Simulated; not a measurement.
# Y2S3: the cost of one run

Method: DFT PBE, scalar-relativistic, plane waves, PAW.

## Step 1: The starting structure

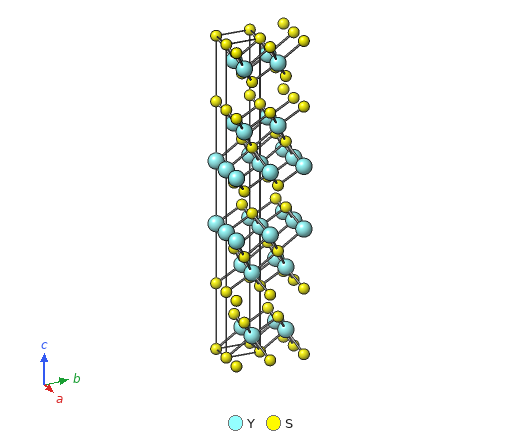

The starting structure, seen slightly off an axis (yttrium light teal, sulfur yellow). 2×2×1 cells are drawn. Atoms on the faces are drawn again on the opposite ones. The cell drawn here is the conventional one.

As a file:

```xyz
5
Lattice="1.8930 1.0929 8.7751 -1.8930 1.0929 8.7751 0.0000 -2.1859 8.7751" Properties=species:S:1:pos:R:3 pbc="T T T"
Y     0.0000    0.0000   10.5301
Y     0.0000    0.0000   15.7951
S     0.0000    0.0000    0.0000
S     0.0000    0.0000    5.5151
S     0.0000    0.0000   20.8101
```

This is candidate A: tetradymite type (R-3m, No. 166).

(A quick probe on a coarse mesh, which set the mesh and smearing, is not shown.)

## Step 3: Coarse relaxation (candidate A)

Input file input.yaml:

```yaml
crystal:
  lattice:
    - [1.893011298, 1.0929305824, 8.7750676067]
    - [-1.893011298, 1.0929305824, 8.7750676067]
    - [0.0, -2.1858611649, 8.7750676067]
  atoms:
    - { symbol: "Y", position: [0.4, 0.4, 0.4] }
    - { symbol: "Y", position: [0.6, 0.6, 0.6] }
    - { symbol: S, position: [0.0, 0.0, 0.0] }
    - { symbol: S, position: [0.2095, 0.2095, 0.2095] }
    - { symbol: S, position: [0.7905, 0.7905, 0.7905] }
basis:
  ecutwfc: 420
kpoints:
  mp_grid: { grid: [6, 6, 6] }
hamiltonian:
  xc: pbe
scf:
  occupations: { method: gaussian, width: 0.1 }
  lower_state_search: "off"
output:
  forces: true
  stress: true
  eigenvalues: true
relax:
  adjacent_minimum: "off"
  f_tol: 0.04
  max_steps: 70
  cell: { stress_tol: 0.4 }
```

Run with:

```console
> dft run input.yaml --threads 1 --pin off --max-ram 2560MiB --backend cpu --events-out ev --progress --plain --runs-dir out
```

**Question.** How long does this run take on 1 thread of Arm Neoverse V1, shared host, and how much memory does it need?

About 48 s, with a peak of 0.42 GiB.
